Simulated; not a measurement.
**C₃H₇InSi: geometry optimisation**

The task: find the minimum of C₃H₇InSi nearest to the start.

Program: an electronic-structure code. Level of theory: RKS PBE0-D4/def2-SVP. These are calculated values, not measurements.

**1. Where the work starts**

12 atoms, charge 0, spin multiplicity 1.

Atoms are counted from 1 here; the program's logs count them from 0.

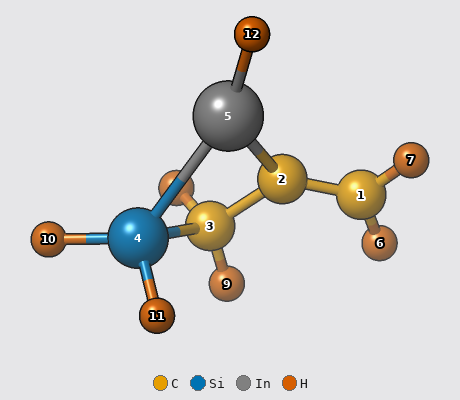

As it starts; carbon amber, silicon blue, indium grey, hydrogen orange; atoms are numbered from 1 in the order of the file.

As a file:

```mol
C3H7InSi
  3D, bonds by distance, orders not assigned

 12 12  0  0  0  0  0  0  0  0999 V2000
   -0.5923    1.9293    0.5639 C   0  0
    0.0126    0.7267    0.4641 C   0  0
   -0.6831   -0.6214    0.5465 C   0  0
    0.1399   -1.6739   -0.8608 Si  0  0
    1.9369    0.1930   -0.5092 In  0  0
   -1.6782    2.0245    0.7689 H   0  0
   -0.0388    2.8769    0.4505 H   0  0
   -0.4207   -1.1303    1.5042 H   0  0
   -1.7945   -0.5592    0.5037 H   0  0
    0.2278   -3.1533   -0.5622 H   0  0
   -0.6232   -1.5117   -2.1556 H   0  0
    3.5136    0.8993   -0.7140 H   0  0
  1  2  8  0
  1  6  8  0
  1  7  8  0
  2  3  8  0
  2  5  8  0
  3  4  8  0
  3  8  8  0
  3  9  8  0
  4  5  8  0
  4 10  8  0
  4 11  8  0
  5 12  8  0
M  END
```

**2. Relaxation**

Input file input.yaml:

```yaml
crystal:
  periodic: [false, false, false]
  atoms:
    - { symbol: C, position_ang: [-0.592265, 1.92935, 0.563913] }
    - { symbol: C, position_ang: [0.012644, 0.726749, 0.464148] }
    - { symbol: C, position_ang: [-0.683134, -0.621415, 0.546496] }
    - { symbol: Si, position_ang: [0.13986, -1.673864, -0.860818] }
    - { symbol: In, position_ang: [1.936929, 0.192956, -0.509196] }
    - { symbol: H, position_ang: [-1.67822, 2.024531, 0.768876] }
    - { symbol: H, position_ang: [-0.038764, 2.876885, 0.450464] }
    - { symbol: H, position_ang: [-0.420708, -1.130255, 1.504197] }
    - { symbol: H, position_ang: [-1.794505, -0.559186, 0.503686] }
    - { symbol: H, position_ang: [0.227808, -3.153344, -0.562176] }
    - { symbol: H, position_ang: [-0.623237, -1.511719, -2.155573] }
    - { symbol: H, position_ang: [3.513612, 0.899312, -0.714006] }
basis:
  gaussian: { orbitals: def2-SVP }
hamiltonian:
  xc: pbe0
  dispersion: d4
output:
  forces: true
relax:
  f_tol: 0.003
  max_steps: 120
```

Command:

```
$ dft run input.yaml --threads 1 --pin off --max-ram 2560MiB --backend cpu --events-out ev --progress --plain --runs-dir out
```

Output:

```text
Warning: RAYON_NUM_THREADS=1 ignored (pool sized by the plan → 1); use --threads N
The last accepted step is kept in <dir> (removed where the run ends without a failure and the disk answers)
Engine: dft, x86_64-unknown-linux-gnu
Functional definition: PBE0
  parameter a = 0.25
  parameter kappa = 0.804
  parameter beta = 0.06672455060314922
  exchange = (1 - a)*pbe_x(kappa = kappa, mu = beta*pi^2/3) + a*exact_x
  correlation = pbe_c(beta = beta)
1424 factors; integrals over basis functions are off by at most 4.1e-4 eV
mean field evaluation 1: about -16254.4923 eV, gradient 5.3e1 eV
mean field evaluation 2: about -16217.5831 eV, gradient 1.1e2 eV
mean field evaluation 4: about -16262.3587 eV, gradient 7.6e0 eV
mean field evaluation 8: about -16262.5229 eV, gradient 2.6e-1 eV
mean field evaluation 16: about -16262.5231 eV, gradient 7.9e-5 eV
mean field -16262.52306215 eV, -597.6366993998 hartree, gradient 7.9e-5 eV, S^2 0.000000; 0 other end points of the search recorded, 0 dependent functions left out
the calculation of the forces begins
reference -16262.52309821 eV, -597.6367007253 hartree; 30, 30 occupied and 91, 91 virtual orbitals, 1424 factors
relax step   1: F+E_penalty+E_count = -16262.78924670 eV  Δ(F+E_penalty+E_count) = +0.000e0 eV  max|allowed force component| = 3.438e-1 eV/Å  Δτ_max = 0.0000 Å  (27 SCF iters, accepted)
these checks for a lower state are left out or cut short: starts, cluster_reference, orbital_swaps, neighbouring_geometries, increment
1424 factors; integrals over basis functions are off by at most 4.0e-4 eV
mean field -16262.53799688 eV, -597.6372482411 hartree, gradient 1.0e-5 eV, S^2 0.000000; 0 other end points of the search recorded, 0 dependent functions left out
the calculation of the forces begins
reference -16262.53803296 eV, -597.6372495671 hartree; 30, 30 occupied and 91, 91 virtual orbitals, 1424 factors
relax step   2: F+E_penalty+E_count = -16262.80597334 eV  Δ(F+E_penalty+E_count) = -1.673e-2 eV  max|allowed force component| = 1.332e-1 eV/Å  Δτ_max = 0.0530 Å  (30 SCF iters, accepted)
these checks for a lower state are left out or cut short: starts, cluster_reference, orbital_swaps, neighbouring_geometries, increment
1424 factors; integrals over basis functions are off by at most 3.9e-4 eV
mean field -16262.53714575 eV, -597.6372169627 hartree, gradient 9.3e-6 eV, S^2 0.000000; 0 other end points of the search recorded, 0 dependent functions left out
the calculation of the forces begins
reference -16262.53718177 eV, -597.6372182864 hartree; 30, 30 occupied and 91, 91 virtual orbitals, 1424 factors
relax step   3: F+E_penalty+E_count = -16262.80513709 eV  Δ(F+E_penalty+E_count) = +8.362e-4 eV  max|allowed force component| = 2.502e-1 eV/Å  Δτ_max = 0.0326 Å  (30 SCF iters, rejected (line search))
these checks for a lower state are left out or cut short: starts, cluster_reference, orbital_swaps, neighbouring_geometries, increment
1424 factors; integrals over basis functions are off by at most 3.9e-4 eV
mean field evaluation 32: about -16262.5195 eV, gradient 9.9e-1 eV
mean field -16262.54144440 eV, -597.6373749352 hartree, gradient 9.0e-6 eV, S^2 0.000000; 0 other end points of the search recorded, 0 dependent functions left out
the calculation of the forces begins
reference -16262.54148046 eV, -597.6373762602 hartree; 30, 30 occupied and 91, 91 virtual orbitals, 1424 factors
relax step   4: F+E_penalty+E_count = -16262.80923652 eV  Δ(F+E_penalty+E_count) = -3.263e-3 eV  max|allowed force component| = 4.006e-2 eV/Å  Δτ_max = 0.0159 Å  (31 SCF iters, accepted)
these checks for a lower state are left out or cut short: starts, cluster_reference, orbital_swaps, neighbouring_geometries, increment
1424 factors; integrals over basis functions are off by at most 3.9e-4 eV
mean field -16262.54125918 eV, -597.6373681285 hartree, gradient 2.0e-5 eV, S^2 0.000000; 0 other end points of the search recorded, 0 dependent functions left out
the calculation of the forces begins
reference -16262.54129523 eV, -597.6373694534 hartree; 30, 30 occupied and 91, 91 virtual orbitals, 1424 factors
relax step   5: F+E_penalty+E_count = -16262.80904287 eV  Δ(F+E_penalty+E_count) = +1.936e-4 eV  max|allowed force component| = 5.608e-2 eV/Å  Δτ_max = 0.0101 Å  (25 SCF iters, rejected (line search))
these checks for a lower state are left out or cut short: starts, cluster_reference, orbital_swaps, neighbouring_geometries, increment
1424 factors; integrals over basis functions are off by at most 3.9e-4 eV
mean field -16262.54164849 eV, -597.6373824355 hartree, gradient 1.8e-5 eV, S^2 0.000000; 0 other end points of the search recorded, 0 dependent functions left out
the calculation of the forces begins
reference -16262.54168455 eV, -597.6373837605 hartree; 30, 30 occupied and 91, 91 virtual orbitals, 1424 factors
relax step   6: F+E_penalty+E_count = -16262.80941069 eV  Δ(F+E_penalty+E_count) = -1.742e-4 eV  max|allowed force component| = 5.246e-3 eV/Å  Δτ_max = 0.0035 Å  (24 SCF iters, accepted)
these checks for a lower state are left out or cut short: starts, cluster_reference, orbital_swaps, neighbouring_geometries, increment
1424 factors; integrals over basis functions are off by at most 3.9e-4 eV
mean field -16262.54166440 eV, -597.6373830201 hartree, gradient 3.2e-5 eV, S^2 0.000000; 0 other end points of the search recorded, 0 dependent functions left out
the calculation of the forces begins
reference -16262.54170046 eV, -597.6373843451 hartree; 30, 30 occupied and 91, 91 virtual orbitals, 1424 factors
relax step   7: F+E_penalty+E_count = -16262.80942278 eV  Δ(F+E_penalty+E_count) = -1.209e-5 eV  max|allowed force component| = 2.942e-3 eV/Å  Δτ_max = 0.0018 Å  (21 SCF iters, accepted)
1424 factors; integrals over basis functions are off by at most 3.9e-4 eV
mean field evaluation 64: about -16262.5415 eV, gradient 2.5e-1 eV
mean field -16262.54166440 eV, -597.6373830201 hartree, gradient 3.2e-5 eV, S^2 0.000000; 1 other end points of the search recorded, 0 dependent functions left out
the calculation of the forces begins
reference -16262.54170046 eV, -597.6373843451 hartree; 30, 30 occupied and 91, 91 virtual orbitals, 1424 factors
Total energy: -16262.80945884 eV, -597.6472242840 hartree
Atom 0 at    -0.588378     1.915924     0.561414 Å, force    -0.000309    -0.000196     0.001012 eV/Å
Atom 1 at     0.016859     0.725989     0.452101 Å, force    -0.000853     0.000342    -0.002121 eV/Å
Atom 2 at    -0.681300    -0.615947     0.538950 Å, force     0.002940     0.002942    -0.001107 eV/Å
Atom 3 at     0.136452    -1.662764    -0.854775 Å, force     0.001335     0.000055     0.000754 eV/Å
Atom 4 at     1.920977     0.186639    -0.511176 Å, force    -0.000089    -0.001883    -0.000211 eV/Å
Atom 5 at    -1.664013     2.003809     0.776205 Å, force    -0.000113    -0.000149     0.000539 eV/Å
Atom 6 at    -0.042348     2.858380     0.451200 Å, force    -0.000543     0.000912     0.000673 eV/Å
Atom 7 at    -0.420372    -1.112165     1.493043 Å, force    -0.001027    -0.001266     0.000410 eV/Å
Atom 8 at    -1.783184    -0.549639     0.498007 Å, force    -0.000627     0.000042     0.000607 eV/Å
Atom 9 at     0.236817    -3.128020    -0.555745 Å, force    -0.000317    -0.000365     0.000452 eV/Å
Atom 10 at    -0.614605    -1.506694    -2.143560 Å, force     0.000080    -0.000322    -0.000942 eV/Å
Atom 11 at     3.483114     0.884488    -0.705654 Å, force    -0.000478    -0.000111    -0.000066 eV/Å
Dipole moment:     0.119178     0.054963     0.027440 e Å
```

It took 49 s on 1 thread of Intel Xeon Platinum 8488C (Sapphire Rapids), shared host; peak memory 0.34 GiB.

Energy and force along the way:

| step | energy from step 1 (eV) | largest force component (eV/Å) |
| --- | --- | --- |
| 1 | 0.0000 | 0.3438 |
| 2 | -0.0167 | 0.1332 |
| 3 | -0.0159 | 0.2502 |
| 4 | -0.0200 | 0.0401 |
| 5 | -0.0198 | 0.0561 |
| 6 | -0.0202 | 0.0052 |
| 7 | -0.0202 | 0.0029 |

Bonds that changed most:

```
   bond  before (Å)  after (Å)  change (Å)
Si4–In5       2.615      2.593      -0.022
 C2–In5       2.222      2.201      -0.021
In5–H12       1.740      1.722      -0.018
 C3–Si4       1.940      1.925      -0.015
Si4–H10       1.512      1.499      -0.013
Si4–H11       1.512      1.500      -0.012
  C1–C2       1.350      1.339      -0.010
  C3–H9       1.114      1.105      -0.009
```

**3. Results**

| quantity | value |
| --- | --- |
| energy gained | 0.0202 eV |
| root mean square move | 0.020 Å |
| dipole moment | 0.64 D |

Bond lengths: C1–C2 1.339 Å, C1–H6 1.100 Å, C1–H7 1.095 Å, C2–C3 1.515 Å, C2–In5 2.201 Å, C3–Si4 1.925 Å, C3–H8 1.107 Å, C3–H9 1.105 Å, Si4–In5 2.593 Å, Si4–H10 1.499 Å, Si4–H11 1.500 Å, In5–H12 1.722 Å. Angles: C2–C1–H6 121.9°, C2–C1–H7 122.1°, H6–C1–H7 116.0°, C1–C2–C3 125.0°, C1–C2–In5 130.1°, C3–C2–In5 101.9°, C2–C3–Si4 104.1°, C2–C3–H8 109.7°, C2–C3–H9 113.8°, Si4–C3–H8 106.3°, Si4–C3–H9 115.4°, H8–C3–H9 107.1°, C3–Si4–In5 79.0°, C3–Si4–H10 114.6°, C3–Si4–H11 110.7°, In5–Si4–H10 128.7°, In5–Si4–H11 112.6°, H10–Si4–H11 107.9° and more. No frequencies were computed here.
